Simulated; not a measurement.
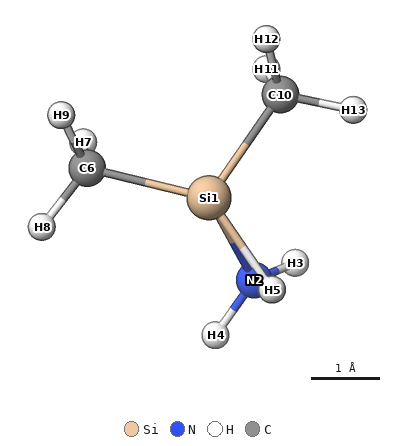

**Figure 1.** The structure as given in the input (ball-and-stick view, seen at a tilt; atoms are numbered from 1 in the order of the input). Bond lengths as drawn: C–H 1.11 Å, C–Si 1.92 Å, H–N 1.03 Å, H–Si 1.66 Å and N–Si 1.96 Å.

Molecular dynamics, with input and output: C2H9NSi (part 1 of 4)

The run: molecular dynamics of C2H9NSi. Method and program: RKS revPBE/def2-SVP.

It belongs to a series of runs on one base structure; here: dynamics from the highest image of the converged band. Figures and captions count atoms from 1; the log counts them from 0 in places.

The input:
```yaml
crystal:
  periodic: [false, false, false]
  atoms:
    - { symbol: Si, position_ang: [0.369972, 0.097301, -0.404336] }
    - { symbol: "N", position_ang: [0.820102, -0.181897, 1.480152] }
    - { symbol: H, position_ang: [0.388824, -0.882518, 2.106703] }
    - { symbol: H, position_ang: [1.160364, 0.62915, 2.010786] }
    - { symbol: H, position_ang: [1.724071, -0.314829, 0.461745] }
    - { symbol: C, position_ang: [-0.795869, 1.622359, -0.499207] }
    - { symbol: H, position_ang: [-1.670579, 1.49352, 0.176436] }
    - { symbol: H, position_ang: [-0.273265, 2.561946, -0.225351] }
    - { symbol: H, position_ang: [-1.17761, 1.747793, -1.5356] }
    - { symbol: C, position_ang: [-0.726819, -1.450589, -0.68218] }
    - { symbol: H, position_ang: [-1.634962, -1.436254, -0.038188] }
    - { symbol: H, position_ang: [-1.065571, -1.501423, -1.738742] }
    - { symbol: H, position_ang: [-0.163658, -2.384659, -0.476321] }
basis:
  gaussian: { orbitals: def2-SVP }
hamiltonian:
  xc: revpbe
md:
  timestep: 0.5
  n_steps: 200
  ensemble: nve
  temperature: 100.0
  initial_velocities: maxwell_boltzmann
  seed: 10377
```

Launched with:
```bash
dft run input.yaml --threads 2 --pin off --max-ram 3072MiB --backend cpu --events-out ev --progress --plain --runs-dir out
```

The program's output:
```
Engine: dft, aarch64-unknown-linux-gnu
Functional definition: revPBE
  parameter kappa = 1.245
  parameter beta = 0.06672455060314922
  exchange = pbe_x(kappa = kappa, mu = beta*pi^2/3)
  correlation = pbe_c(beta = beta)
1206 factors; their error is unknown
mean field evaluation 1: about -11562.0584 eV, gradient 8.5e1 eV
mean field evaluation 2: about -11522.5856 eV, gradient 1.4e2 eV
mean field evaluation 4: about -11578.3091 eV, gradient 1.4e1 eV
mean field evaluation 8: about -11578.9088 eV, gradient 2.1e-1 eV
mean field evaluation 16: about -11578.8419 eV, gradient 1.5e-3 eV
mean field -11578.84194997 eV, -425.5145932404 hartree, gradient 1.2e-5 eV, S^2 0.000000; 0 other end points of the search recorded, 0 dependent functions left out
the calculation of the forces begins
reference -11578.84199520 eV, -425.5145949027 hartree; 21, 21 occupied and 84, 84 virtual orbitals, 1206 factors
md step     0: t =     0.00 fs  T =   100.0 K  F+E_penalty+E_count = -11578.84194997 eV  E_kin = 0.142186 eV  conserved = -11578.69976397 eV  (30 SCF iters)
these checks for a lower state are left out or cut short: starts, cluster_reference, orbital_swaps, neighbouring_geometries, increment
1206 factors; their error is unknown
mean field -11578.83823203 eV, -425.5144566086 hartree, gradient 1.7e-5 eV, S^2 0.000000; 0 other end points of the search recorded, 0 dependent functions left out
the calculation of the forces begins
reference -11578.83827733 eV, -425.5144582733 hartree; 21, 21 occupied and 84, 84 virtual orbitals, 1206 factors
md step     1: t =     0.50 fs  T =    97.4 K  F+E_penalty+E_count = -11578.83823203 eV  E_kin = 0.138545 eV  conserved = -11578.69968704 eV  (32 SCF iters)
[... from here on the SCF iterations and repeated set-up lines of each step are left out, up to the last step ...]
md step     2: t =     1.00 fs  T =    90.5 K  F+E_penalty+E_count = -11578.82821008 eV  E_kin = 0.128734 eV  conserved = -11578.69947600 eV  (32 SCF iters)
md step     3: t =     1.50 fs  T =    81.6 K  F+E_penalty+E_count = -11578.81518453 eV  E_kin = 0.115980 eV  conserved = -11578.69920466 eV  (32 SCF iters)
md step     4: t =     2.00 fs  T =    73.4 K  F+E_penalty+E_count = -11578.80337999 eV  E_kin = 0.104403 eV  conserved = -11578.69897649 eV  (32 SCF iters)
md step     5: t =     2.50 fs  T =    68.5 K  F+E_penalty+E_count = -11578.79634688 eV  E_kin = 0.097468 eV  conserved = -11578.69887842 eV  (32 SCF iters)
md step     6: t =     3.00 fs  T =    68.0 K  F+E_penalty+E_count = -11578.79562674 eV  E_kin = 0.096689 eV  conserved = -11578.69893741 eV  (32 SCF iters)
md step     7: t =     3.50 fs  T =    71.2 K  F+E_penalty+E_count = -11578.80033218 eV  E_kin = 0.101222 eV  conserved = -11578.69910982 eV  (32 SCF iters)
md step     8: t =     4.00 fs  T =    76.3 K  F+E_penalty+E_count = -11578.80780255 eV  E_kin = 0.108492 eV  conserved = -11578.69931008 eV  (32 SCF iters)
md step     9: t =     4.50 fs  T =    81.2 K  F+E_penalty+E_count = -11578.81490829 eV  E_kin = 0.115452 eV  conserved = -11578.69945675 eV  (32 SCF iters)
md step    10: t =     5.00 fs  T =    84.3 K  F+E_penalty+E_count = -11578.81933109 eV  E_kin = 0.119830 eV  conserved = -11578.69950086 eV  (32 SCF iters)
md step    11: t =     5.50 fs  T =    85.0 K  F+E_penalty+E_count = -11578.82036033 eV  E_kin = 0.120929 eV  conserved = -11578.69943120 eV  (32 SCF iters)
md step    12: t =     6.00 fs  T =    84.3 K  F+E_penalty+E_count = -11578.81909830 eV  E_kin = 0.119833 eV  conserved = -11578.69926570 eV  (32 SCF iters)
md step    13: t =     6.50 fs  T =    83.8 K  F+E_penalty+E_count = -11578.81818526 eV  E_kin = 0.119143 eV  conserved = -11578.69904233 eV  (32 SCF iters)
md step    14: t =     7.00 fs  T =    86.1 K  F+E_penalty+E_count = -11578.82118275 eV  E_kin = 0.122369 eV  conserved = -11578.69881400 eV  (32 SCF iters)
md step    15: t =     7.50 fs  T =    93.6 K  F+E_penalty+E_count = -11578.83172056 eV  E_kin = 0.133080 eV  conserved = -11578.69864028 eV  (32 SCF iters)
md step    16: t =     8.00 fs  T =   108.3 K  F+E_penalty+E_count = -11578.85255832 eV  E_kin = 0.153988 eV  conserved = -11578.69857066 eV  (32 SCF iters)
md step    17: t =     8.50 fs  T =   131.0 K  F+E_penalty+E_count = -11578.88483284 eV  E_kin = 0.186211 eV  conserved = -11578.69862154 eV  (32 SCF iters)
md step    18: t =     9.00 fs  T =   161.1 K  F+E_penalty+E_count = -11578.92783564 eV  E_kin = 0.229075 eV  conserved = -11578.69876035 eV  (30 SCF iters)
md step    19: t =     9.50 fs  T =   197.4 K  F+E_penalty+E_count = -11578.97954628 eV  E_kin = 0.280635 eV  conserved = -11578.69891117 eV  (31 SCF iters)
md step    20: t =    10.00 fs  T =   238.3 K  F+E_penalty+E_count = -11579.03782135 eV  E_kin = 0.338837 eV  conserved = -11578.69898415 eV  (31 SCF iters)
md step    21: t =    10.50 fs  T =   283.3 K  F+E_penalty+E_count = -11579.10177126 eV  E_kin = 0.402851 eV  conserved = -11578.69892020 eV  (31 SCF iters)
md step    22: t =    11.00 fs  T =   333.3 K  F+E_penalty+E_count = -11579.17265589 eV  E_kin = 0.473931 eV  conserved = -11578.69872521 eV  (31 SCF iters)
md step    23: t =    11.50 fs  T =   390.5 K  F+E_penalty+E_count = -11579.25377649 eV  E_kin = 0.555301 eV  conserved = -11578.69847587 eV  (31 SCF iters)
md step    24: t =    12.00 fs  T =   457.9 K  F+E_penalty+E_count = -11579.34930603 eV  E_kin = 0.651022 eV  conserved = -11578.69828402 eV  (31 SCF iters)
md step    25: t =    12.50 fs  T =   537.6 K  F+E_penalty+E_count = -11579.46259849 eV  E_kin = 0.764360 eV  conserved = -11578.69823876 eV  (31 SCF iters)
md step    26: t =    13.00 fs  T =   630.5 K  F+E_penalty+E_count = -11579.59483279 eV  E_kin = 0.896463 eV  conserved = -11578.69836951 eV  (31 SCF iters)
md step    27: t =    13.50 fs  T =   735.6 K  F+E_penalty+E_count = -11579.74457035 eV  E_kin = 1.045919 eV  conserved = -11578.69865116 eV  (31 SCF iters)
md step    28: t =    14.00 fs  T =   850.4 K  F+E_penalty+E_count = -11579.90815346 eV  E_kin = 1.209112 eV  conserved = -11578.69904183 eV  (30 SCF iters)
md step    29: t =    14.50 fs  T =   971.2 K  F+E_penalty+E_count = -11580.08040013 eV  E_kin = 1.380888 eV  conserved = -11578.69951221 eV  (30 SCF iters)
md step    30: t =    15.00 fs  T =  1093.7 K  F+E_penalty+E_count = -11580.25513602 eV  E_kin = 1.555091 eV  conserved = -11578.70004465 eV  (29 SCF iters)
md step    31: t =    15.50 fs  T =  1213.1 K  F+E_penalty+E_count = -11580.42552162 eV  E_kin = 1.724911 eV  conserved = -11578.70061025 eV  (28 SCF iters)
md step    32: t =    16.00 fs  T =  1324.5 K  F+E_penalty+E_count = -11580.58445563 eV  E_kin = 1.883302 eV  conserved = -11578.70115406 eV  (28 SCF iters)
md step    33: t =    16.50 fs  T =  1423.2 K  F+E_penalty+E_count = -11580.72526098 eV  E_kin = 2.023652 eV  conserved = -11578.70160879 eV  (28 SCF iters)
md step    34: t =    17.00 fs  T =  1505.5 K  F+E_penalty+E_count = -11580.84252269 eV  E_kin = 2.140603 eV  conserved = -11578.70191993 eV  (30 SCF iters)
md step    35: t =    17.50 fs  T =  1568.9 K  F+E_penalty+E_count = -11580.93275668 eV  E_kin = 2.230688 eV  conserved = -11578.70206892 eV  (30 SCF iters)
md step    36: t =    18.00 fs  T =  1612.4 K  F+E_penalty+E_count = -11580.99461340 eV  E_kin = 2.292537 eV  conserved = -11578.70207631 eV  (31 SCF iters)
md step    37: t =    18.50 fs  T =  1636.3 K  F+E_penalty+E_count = -11581.02856734 eV  E_kin = 2.326584 eV  conserved = -11578.70198379 eV  (31 SCF iters)
md step    38: t =    19.00 fs  T =  1641.9 K  F+E_penalty+E_count = -11581.03632068 eV  E_kin = 2.334488 eV  conserved = -11578.70183303 eV  (29 SCF iters)
md step    39: t =    19.50 fs  T =  1630.7 K  F+E_penalty+E_count = -11581.02024773 eV  E_kin = 2.318605 eV  conserved = -11578.70164287 eV  (30 SCF iters)
md step    40: t =    20.00 fs  T =  1604.8 K  F+E_penalty+E_count = -11580.98315262 eV  E_kin = 2.281737 eV  conserved = -11578.70141543 eV  (30 SCF iters)
md step    41: t =    20.50 fs  T =  1566.3 K  F+E_penalty+E_count = -11580.92828123 eV  E_kin = 2.227127 eV  conserved = -11578.70115418 eV  (30 SCF iters)
md step    42: t =    21.00 fs  T =  1518.0 K  F+E_penalty+E_count = -11580.85928675 eV  E_kin = 2.158401 eV  conserved = -11578.70088562 eV  (30 SCF iters)
md step    43: t =    21.50 fs  T =  1462.3 K  F+E_penalty+E_count = -11580.77987110 eV  E_kin = 2.079220 eV  conserved = -11578.70065092 eV  (30 SCF iters)
md step    44: t =    22.00 fs  T =  1401.5 K  F+E_penalty+E_count = -11580.69322104 eV  E_kin = 1.992746 eV  conserved = -11578.70047484 eV  (30 SCF iters)
md step    45: t =    22.50 fs  T =  1337.2 K  F+E_penalty+E_count = -11580.60168425 eV  E_kin = 1.901341 eV  conserved = -11578.70034364 eV  (30 SCF iters)
md step    46: t =    23.00 fs  T =  1270.7 K  F+E_penalty+E_count = -11580.50699623 eV  E_kin = 1.806780 eV  conserved = -11578.70021624 eV  (30 SCF iters)
md step    47: t =    23.50 fs  T =  1203.2 K  F+E_penalty+E_count = -11580.41088199 eV  E_kin = 1.710821 eV  conserved = -11578.70006133 eV  (31 SCF iters)
md step    48: t =    24.00 fs  T =  1136.3 K  F+E_penalty+E_count = -11580.31552013 eV  E_kin = 1.615639 eV  conserved = -11578.69988099 eV  (31 SCF iters)
md step    49: t =    24.50 fs  T =  1071.7 K  F+E_penalty+E_count = -11580.22351099 eV  E_kin = 1.523804 eV  conserved = -11578.69970749 eV  (31 SCF iters)
md step    50: t =    25.00 fs  T =  1011.2 K  F+E_penalty+E_count = -11580.13738946 eV  E_kin = 1.437809 eV  conserved = -11578.69958068 eV  (31 SCF iters)
md step    51: t =    25.50 fs  T =   956.1 K  F+E_penalty+E_count = -11580.05900804 eV  E_kin = 1.359481 eV  conserved = -11578.69952669 eV  (29 SCF iters)
md step    52: t =    26.00 fs  T =   907.0 K  F+E_penalty+E_count = -11579.98912099 eV  E_kin = 1.289573 eV  conserved = -11578.69954797 eV  (29 SCF iters)
md step    53: t =    26.50 fs  T =   863.5 K  F+E_penalty+E_count = -11579.92733594 eV  E_kin = 1.227712 eV  conserved = -11578.69962406 eV  (29 SCF iters)
md step    54: t =    27.00 fs  T =   824.8 K  F+E_penalty+E_count = -11579.87242414 eV  E_kin = 1.172704 eV  conserved = -11578.69972026 eV  (29 SCF iters)
md step    55: t =    27.50 fs  T =   789.9 K  F+E_penalty+E_count = -11579.82286996 eV  E_kin = 1.123074 eV  conserved = -11578.69979627 eV  (30 SCF iters)
md step    56: t =    28.00 fs  T =   757.9 K  F+E_penalty+E_count = -11579.77750969 eV  E_kin = 1.077693 eV  conserved = -11578.69981688 eV  (29 SCF iters)
md step    57: t =    28.50 fs  T =   728.9 K  F+E_penalty+E_count = -11579.73608853 eV  E_kin = 1.036325 eV  conserved = -11578.69976402 eV  (29 SCF iters)
md step    58: t =    29.00 fs  T =   703.2 K  F+E_penalty+E_count = -11579.69954195 eV  E_kin = 0.999892 eV  conserved = -11578.69964971 eV  (29 SCF iters)
md step    59: t =    29.50 fs  T =   682.4 K  F+E_penalty+E_count = -11579.66980338 eV  E_kin = 0.970279 eV  conserved = -11578.69952450 eV  (29 SCF iters)
md step    60: t =    30.00 fs  T =   667.8 K  F+E_penalty+E_count = -11579.64902176 eV  E_kin = 0.949550 eV  conserved = -11578.69947169 eV  (29 SCF iters)
md step    61: t =    30.50 fs  T =   660.2 K  F+E_penalty+E_count = -11579.63829365 eV  E_kin = 0.938711 eV  conserved = -11578.69958225 eV  (30 SCF iters)
md step    62: t =    31.00 fs  T =   658.6 K  F+E_penalty+E_count = -11579.63632348 eV  E_kin = 0.936410 eV  conserved = -11578.69991310 eV  (31 SCF iters)
md step    63: t =    31.50 fs  T =   659.8 K  F+E_penalty+E_count = -11579.63865068 eV  E_kin = 0.938201 eV  conserved = -11578.70044931 eV  (30 SCF iters)
md step    64: t =    32.00 fs  T =   658.9 K  F+E_penalty+E_count = -11579.63797964 eV  E_kin = 0.936877 eV  conserved = -11578.70110260 eV  (30 SCF iters)
md step    65: t =    32.50 fs  T =   649.8 K  F+E_penalty+E_count = -11579.62565363 eV  E_kin = 0.923917 eV  conserved = -11578.70173613 eV  (31 SCF iters)
md step    66: t =    33.00 fs  T =   627.2 K  F+E_penalty+E_count = -11579.59392260 eV  E_kin = 0.891749 eV  conserved = -11578.70217314 eV  (30 SCF iters)
md step    67: t =    33.50 fs  T =   588.4 K  F+E_penalty+E_count = -11579.53877463 eV  E_kin = 0.836582 eV  conserved = -11578.70219260 eV  (31 SCF iters)
md step    68: t =    34.00 fs  T =   535.7 K  F+E_penalty+E_count = -11579.46329167 eV  E_kin = 0.761749 eV  conserved = -11578.70154313 eV  (30 SCF iters)
md step    69: t =    34.50 fs  T =   479.0 K  F+E_penalty+E_count = -11579.38109079 eV  E_kin = 0.681016 eV  conserved = -11578.70007475 eV  (31 SCF iters)
md step    70: t =    35.00 fs  T =   435.9 K  F+E_penalty+E_count = -11579.31778074 eV  E_kin = 0.619771 eV  conserved = -11578.69801001 eV  (31 SCF iters)
md step    71: t =    35.50 fs  T =   429.4 K  F+E_penalty+E_count = -11579.30669215 eV  E_kin = 0.610557 eV  conserved = -11578.69613502 eV  (31 SCF iters)
md step    72: t =    36.00 fs  T =   479.1 K  F+E_penalty+E_count = -11579.37670700 eV  E_kin = 0.681170 eV  conserved = -11578.69553709 eV  (30 SCF iters)
md step    73: t =    36.50 fs  T =   590.5 K  F+E_penalty+E_count = -11579.53651204 eV  E_kin = 0.839668 eV  conserved = -11578.69684366 eV  (30 SCF iters)
md step    74: t =    37.00 fs  T =   750.0 K  F+E_penalty+E_count = -11579.76601991 eV  E_kin = 1.066391 eV  conserved = -11578.69962862 eV  (30 SCF iters)
md step    75: t =    37.50 fs  T =   928.5 K  F+E_penalty+E_count = -11580.02284196 eV  E_kin = 1.320161 eV  conserved = -11578.70268124 eV  (30 SCF iters)
md step    76: t =    38.00 fs  T =  1093.7 K  F+E_penalty+E_count = -11580.25987902 eV  E_kin = 1.555018 eV  conserved = -11578.70486151 eV  (30 SCF iters)
md step    77: t =    38.50 fs  T =  1221.2 K  F+E_penalty+E_count = -11580.44209858 eV  E_kin = 1.736394 eV  conserved = -11578.70570440 eV  (30 SCF iters)
md step    78: t =    39.00 fs  T =  1300.1 K  F+E_penalty+E_count = -11580.55389882 eV  E_kin = 1.848508 eV  conserved = -11578.70539078 eV  (29 SCF iters)
md step    79: t =    39.50 fs  T =  1331.1 K  F+E_penalty+E_count = -11580.59706363 eV  E_kin = 1.892672 eV  conserved = -11578.70439133 eV  (30 SCF iters)
md step    80: t =    40.00 fs  T =  1322.8 K  F+E_penalty+E_count = -11580.58408576 eV  E_kin = 1.880901 eV  conserved = -11578.70318457 eV  (30 SCF iters)
md step    81: t =    40.50 fs  T =  1286.4 K  F+E_penalty+E_count = -11580.53115818 eV  E_kin = 1.829064 eV  conserved = -11578.70209437 eV  (31 SCF iters)
md step    82: t =    41.00 fs  T =  1232.2 K  F+E_penalty+E_count = -11580.45322722 eV  E_kin = 1.751959 eV  conserved = -11578.70126822 eV  (30 SCF iters)
md step    83: t =    41.50 fs  T =  1168.1 K  F+E_penalty+E_count = -11580.36164967 eV  E_kin = 1.660943 eV  conserved = -11578.70070675 eV  (30 SCF iters)
md step    84: t =    42.00 fs  T =  1099.8 K  F+E_penalty+E_count = -11580.26405520 eV  E_kin = 1.563727 eV  conserved = -11578.70032867 eV  (30 SCF iters)
md step    85: t =    42.50 fs  T =  1030.6 K  F+E_penalty+E_count = -11580.16547082 eV  E_kin = 1.465429 eV  conserved = -11578.70004226 eV  (30 SCF iters)
md step    86: t =    43.00 fs  T =   963.5 K  F+E_penalty+E_count = -11580.06967613 eV  E_kin = 1.369893 eV  conserved = -11578.69978323 eV  (30 SCF iters)
md step    87: t =    43.50 fs  T =   900.7 K  F+E_penalty+E_count = -11579.98017387 eV  E_kin = 1.280649 eV  conserved = -11578.69952489 eV  (30 SCF iters)
md step    88: t =    44.00 fs  T =   844.9 K  F+E_penalty+E_count = -11579.90059141 eV  E_kin = 1.201321 eV  conserved = -11578.69927077 eV  (30 SCF iters)
md step    89: t =    44.50 fs  T =   798.7 K  F+E_penalty+E_count = -11579.83461660 eV  E_kin = 1.135575 eV  conserved = -11578.69904115 eV  (31 SCF iters)
md step    90: t =    45.00 fs  T =   764.4 K  F+E_penalty+E_count = -11579.78566322 eV  E_kin = 1.086802 eV  conserved = -11578.69886156 eV  (31 SCF iters)
md step    91: t =    45.50 fs  T =   743.9 K  F+E_penalty+E_count = -11579.75644079 eV  E_kin = 1.057685 eV  conserved = -11578.69875548 eV  (31 SCF iters)
md step    92: t =    46.00 fs  T =   738.4 K  F+E_penalty+E_count = -11579.74856821 eV  E_kin = 1.049832 eV  conserved = -11578.69873590 eV  (31 SCF iters)
md step    93: t =    46.50 fs  T =   748.0 K  F+E_penalty+E_count = -11579.76235727 eV  E_kin = 1.063557 eV  conserved = -11578.69879999 eV  (31 SCF iters)
md step    94: t =    47.00 fs  T =   772.2 K  F+E_penalty+E_count = -11579.79685443 eV  E_kin = 1.097927 eV  conserved = -11578.69892693 eV  (30 SCF iters)
md step    95: t =    47.50 fs  T =   809.6 K  F+E_penalty+E_count = -11579.85016680 eV  E_kin = 1.151085 eV  conserved = -11578.69908188 eV  (31 SCF iters)
md step    96: t =    48.00 fs  T =   858.6 K  F+E_penalty+E_count = -11579.92000247 eV  E_kin = 1.220775 eV  conserved = -11578.69922774 eV  (30 SCF iters)
md step    97: t =    48.50 fs  T =   917.7 K  F+E_penalty+E_count = -11580.00424657 eV  E_kin = 1.304906 eV  conserved = -11578.69934083 eV  (30 SCF iters)
md step    98: t =    49.00 fs  T =   986.0 K  F+E_penalty+E_count = -11580.10132568 eV  E_kin = 1.401899 eV  conserved = -11578.69942655 eV  (30 SCF iters)
md step    99: t =    49.50 fs  T =  1062.4 K  F+E_penalty+E_count = -11580.21013158 eV  E_kin = 1.510608 eV  conserved = -11578.69952395 eV  (30 SCF iters)
md step   100: t =    50.00 fs  T =  1146.2 K  F+E_penalty+E_count = -11580.32943731 eV  E_kin = 1.629741 eV  conserved = -11578.69969593 eV  (30 SCF iters)
md step   101: t =    50.50 fs  T =  1235.7 K  F+E_penalty+E_count = -11580.45696458 eV  E_kin = 1.756954 eV  conserved = -11578.70001047 eV  (30 SCF iters)
md step   102: t =    51.00 fs  T =  1327.7 K  F+E_penalty+E_count = -11580.58839219 eV  E_kin = 1.887865 eV  conserved = -11578.70052723 eV  (30 SCF iters)
md step   103: t =    51.50 fs  T =  1417.3 K  F+E_penalty+E_count = -11580.71651520 eV  E_kin = 2.015220 eV  conserved = -11578.70129518 eV  (31 SCF iters)
md step   104: t =    52.00 fs  T =  1496.8 K  F+E_penalty+E_count = -11580.83059971 eV  E_kin = 2.128243 eV  conserved = -11578.70235624 eV  (30 SCF iters)
md step   105: t =    52.50 fs  T =  1555.9 K  F+E_penalty+E_count = -11580.91596062 eV  E_kin = 2.212249 eV  conserved = -11578.70371188 eV  (29 SCF iters)
md step   106: t =    53.00 fs  T =  1581.7 K  F+E_penalty+E_count = -11580.95424140 eV  E_kin = 2.248987 eV  conserved = -11578.70525452 eV  (29 SCF iters)
```

The revPBE/def2-SVP dynamics run behind this (13 atoms in its input) took 5.1 min (wall time) on 2 threads of Arm Neoverse V2, with a peak memory of 0.13 GiB. The host was shared with other jobs. The program was a development build.
